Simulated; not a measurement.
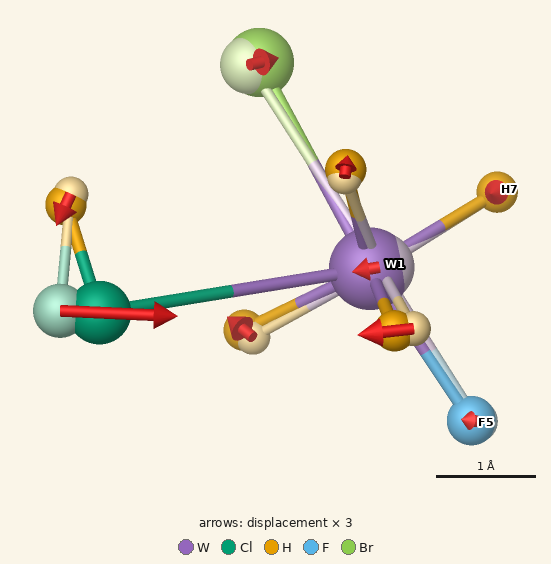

This is a relaxation of WH5BrClF. The starting structure is drawn faded, the final one solid; red arrows show the displacements, 3 times their true length. The two geometries are superimposed by the best rigid fit.

The picture is a ball-and-stick view, seen at a tilt.

The run was meant to prepare an end point of a later path (reaction) calculation, from a guessed geometry; whether the relaxed structure still is that end point isn't judged here.

Level of theory: RKS B3LYP-D4/def2-SVP.

The input:
```yaml
crystal:
  periodic: [false, false, false]
  atoms:
    - { symbol: W, position_ang: [0.038256, 0.194069, -0.281437] }
    - { symbol: Cl, position_ang: [0.369454, 0.350562, 3.284293] }
    - { symbol: H, position_ang: [1.337674, -0.630969, 0.400059] }
    - { symbol: H, position_ang: [-0.735798, 1.3434, 0.665732] }
    - { symbol: F, position_ang: [-1.669931, -0.24416, -0.971188] }
    - { symbol: H, position_ang: [-0.162072, -1.402638, 0.194101] }
    - { symbol: H, position_ang: [0.400235, 0.522005, -1.894553] }
    - { symbol: Br, position_ang: [1.923661, 1.869975, 0.109626] }
    - { symbol: H, position_ang: [1.314823, 1.066955, 2.669567] }
basis:
  gaussian: { orbitals: def2-SVP }
hamiltonian:
  xc: b3lyp
  dispersion: d4
relax:
  f_tol: 0.03
  max_steps: 50
```

Launched with:
```bash
dft run input.yaml --threads 4 --pin off --max-ram 5120MiB --backend cpu --events-out ev --progress --plain --runs-dir out
```

### What happened in the run?

Over 6 accepted moves (8 points after the start) the energy falls by 1.94 kcal/mol. The largest force component goes from 0.73 to 0.019 eV/Å. The line search rejected the trial steps at points 2, 5 of the run, counted from 0. The atom that moves furthest after the best rigid fit is Cl2 (0.40 Å). By element the largest moves are Cl 0.40 Å, H 0.19 Å, Br 0.13 Å, W 0.10 Å, F 0.06 Å. Some distances before and after: W1–Cl2 3.584 → 3.147 Å, Cl2–H9 1.336 → 1.297 Å, W1–Br8 2.553 → 2.518 Å, W1–H7 1.685 → 1.690 Å. Among the angles between lasting bonds that change: H3–W1–H7 108.5° → 101.2°, H3–W1–H4 117.6° → 121.9°, H4–W1–F5 87.0° → 90.4°.

Limits of the set-up: the start holds two separate molecules, 2.8 Å apart at their closest, whose relative position is a soft coordinate.

Timing: the B3LYP-D4/def2-SVP relaxation behind this (9 atoms in its input) took 30 s of wall time on 4 threads of Arm Neoverse V2, with a peak memory of 0.33 GiB. The host was shared, so the time is rough. The program was a development build.
